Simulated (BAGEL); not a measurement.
**GeH3F (fluorogermane): HF/STO-3G (density fitting with qzvpp-jkfit)**

What is the electronic atomisation energy of GeH3F (fluorogermane) at HF/STO-3G (density fitting with qzvpp-jkfit)? 

The calculation is run with BAGEL 1.2.2.

18 further runs of the same task are left out: 2 that didn't finish, 16 set aside as unsound or not needed.

**1. The system as given**

GeH3F: 5 atoms, total charge 0, spin state singlet. As SMILES, `[F][GeH3]`. The coordinates come from a PBE0-D4/def2-TZVP relaxation.

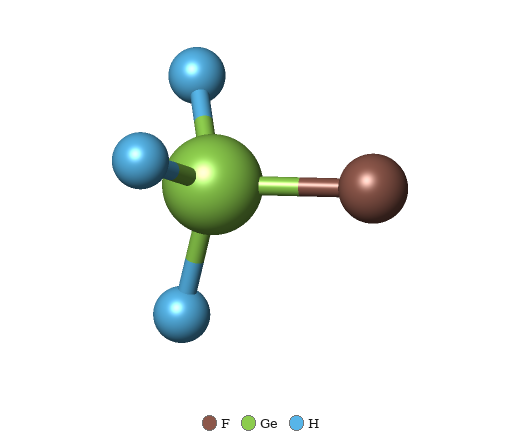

The structure, seen from a chosen angle (fluorine brown, germanium green, hydrogen blue).

**2. The energy at HF/STO-3G (density fitting with qzvpp-jkfit)**

input.json

```json
{ "bagel": [

{
  "title": "molecule",
  "basis": "sto-3g",
  "df_basis": "qzvpp-jkfit",
  "angstrom": true,
  "geometry": [
    { "atom": "F", "xyz": [      -1.046500,       0.474300,       1.162200 ] },
    { "atom": "Ge", "xyz": [       0.068200,      -0.041600,      -0.072800 ] },
    { "atom": "H", "xyz": [       1.331000,      -0.512000,       0.658600 ] },
    { "atom": "H", "xyz": [      -0.627800,      -1.178000,      -0.831200 ] },
    { "atom": "H", "xyz": [       0.325100,       1.183600,      -0.958100 ] }
  ]
},

{ "title": "hf" },

{ "title": "print", "file": "orbitals.molden", "orbitals": true }

]}
```

On the command line:

```bash
$ BAGEL_NUM_THREADS=1 BAGEL input.json > input.out
```

What it wrote:

```text
* using 1 threads per process

  ===============================================================
  ===============================================================

  *** Geometry ***

  { "atom" : "F", "xyz" : [     -1.977598,      0.896297,      2.196240 ] },
  { "atom" : "Ge", "xyz" : [      0.128879,     -0.078613,     -0.137572 ] },
  { "atom" : "H", "xyz" : [      2.515225,     -0.967540,      1.244574 ] },
  { "atom" : "H", "xyz" : [     -1.186370,     -2.226097,     -1.570740 ] },
  { "atom" : "H", "xyz" : [      0.614350,      2.236680,     -1.810547 ] },

  Number of auxiliary basis functions:      397

  Since a DF basis is specified, we compute 2- and 3-index integrals:
    o Being stored without compression. Storage requirement is 0.002 GB

  Number of basis functions:       26
  Number of electrons      :       44

    * METHOD: MOLECULE                             0.10

  *** RHF ***

  === Nuclear Repulsion ===
   126.6990299361

      * DIIS with orbital gradients will be used.

  === RHF iteration (sto-3g) ===
      0      -2151.48300525          0.01263848           0.01
      1      -2151.53460104          0.00237487           0.01
      2      -2151.53712728          0.00086738           0.01
      3      -2151.53754378          0.00009144           0.01
      4      -2151.53754768          0.00001157           0.01
      5      -2151.53754772          0.00000153           0.01
      6      -2151.53754772          0.00000033           0.01
      7      -2151.53754772          0.00000004           0.01
      8      -2151.53754772          0.00000001           0.01
    * SCF iteration converged.

    * Permanent dipole moment:
           (   -0.351073,     0.162283,     0.389136) a.u.

    * METHOD: HF                                   0.19

    * METHOD: PRINT                                0.00

  ===============================================================
```

It took 0.42 s on 1 thread of Arm Neoverse V1, shared host.

**3. The F atom, same level**

hf.json

```json
{ "bagel" : [

{
  "title" : "molecule",
  "basis" : "sto-3g",
  "df_basis" : "qzvpp-jkfit",
  "angstrom" : "true",
  "geometry" : [
    { "atom" : "F", "xyz" : [    0.000000,    0.000000,    0.000000 ] }
  ]
},
{
  "title" : "uhf",
  "charge" : 0,
  "nopen" : 1
},
{
  "title" : "print",
  "file" : "orbitals.molden",
  "orbitals" : "true"
}

]}
```

Run the same way, it converges to -97.98659 Eh (log not shown).

**4. The Ge atom, same level**

job.json

```json
{ "bagel" : [

{
  "title" : "molecule",
  "basis" : "sto-3g",
  "df_basis" : "qzvpp-jkfit",
  "angstrom" : "true",
  "geometry" : [
    { "atom" : "Ge", "xyz" : [    0.000000,    0.000000,    0.000000 ] }
  ]
},
{
  "title" : "uhf",
  "nopen" : 2
},
{
  "title" : "print",
  "file" : "orbitals.molden",
  "orbitals" : "true"
}

]}
```

On the command line:

```bash
$ BAGEL_NUM_THREADS=1 BAGEL job.json > job.out
```

What it wrote:

```text
* using 1 threads per process

  ===============================================================
  ===============================================================

  *** Geometry ***

  { "atom" : "Ge", "xyz" : [      0.000000,      0.000000,      0.000000 ] },

  Number of auxiliary basis functions:      266

  Since a DF basis is specified, we compute 2- and 3-index integrals:
    o Being stored without compression. Storage requirement is 0.001 GB

  Number of basis functions:       18
  Number of electrons      :       32

    * METHOD: MOLECULE                             0.04

  *** Open-shell HF ***

  === Nuclear Repulsion ===
     0.0000000000

      * DIIS with orbital gradients will be used.

  === UHF iteration (sto-3g) ===
      0      -2051.63672457          0.00254440           0.01
      1      -2051.63676678          0.00024335           0.00
      2      -2051.63676717          0.00002366           0.00
      3      -2051.63676718          0.00000029           0.00
      4      -2051.63676718          0.00000000           0.00
    * SCF iteration converged.

    * S^2 (UHF) is 2.0000

    * Permanent dipole moment:
           (    0.000000,     0.000000,     0.000000) a.u.

    * METHOD: UHF                                  0.07

    * METHOD: PRINT                                0.00

  ===============================================================
```

Run time: 0.24 s. Hardware: 1 thread of Arm Neoverse V1, shared host.

**5. The H atom**

job.json

```json
{ "bagel": [

{
  "title": "molecule",
  "basis": "sto-3g",
  "df_basis": "qzvpp-jkfit",
  "angstrom": true,
  "geometry": [
    { "atom": "H", "xyz": [    0.000000,    0.000000,    0.000000 ] }
  ]
},
{ "title": "uhf", "charge": 0, "nopen": 1 },
{ "title": "print", "file": "orbitals.molden", "orbitals": true }

]}
```

Run the same way, it converges to -0.46658 Eh (log not shown).

**6. Results**

Level: HF/STO-3G (density fitting with qzvpp-jkfit).

```
                     quantity           value
       molecule: total energy  -2151.53755 Eh
      molecule: dipole moment          1.39 D
        molecule: HOMO energy       -10.27 eV
        molecule: LUMO energy        11.95 eV
      molecule: HOMO–LUMO gap        22.22 eV
         F atom: total energy    -97.98659 Eh
        F atom: dipole moment          0.00 D
                 F atom: ⟨S²⟩           0.750
        Ge atom: total energy  -2051.63677 Eh
       Ge atom: dipole moment          0.00 D
                Ge atom: ⟨S²⟩           2.000
         H atom: total energy     -0.46658 Eh
        H atom: dipole moment          0.00 D
                 H atom: ⟨S²⟩           0.750
electronic atomisation energy       13.999 eV
```

Taking the molecule apart into free atoms costs 14.00 eV (323 kcal/mol), before zero-point energy and without spin-orbit coupling. Hartree–Fock lacks the correlation of the bonding pairs, which as a rule makes this value much too low; in minimal bases other errors can mask that. In a minimal basis such a difference can be off by several eV, whatever the method.
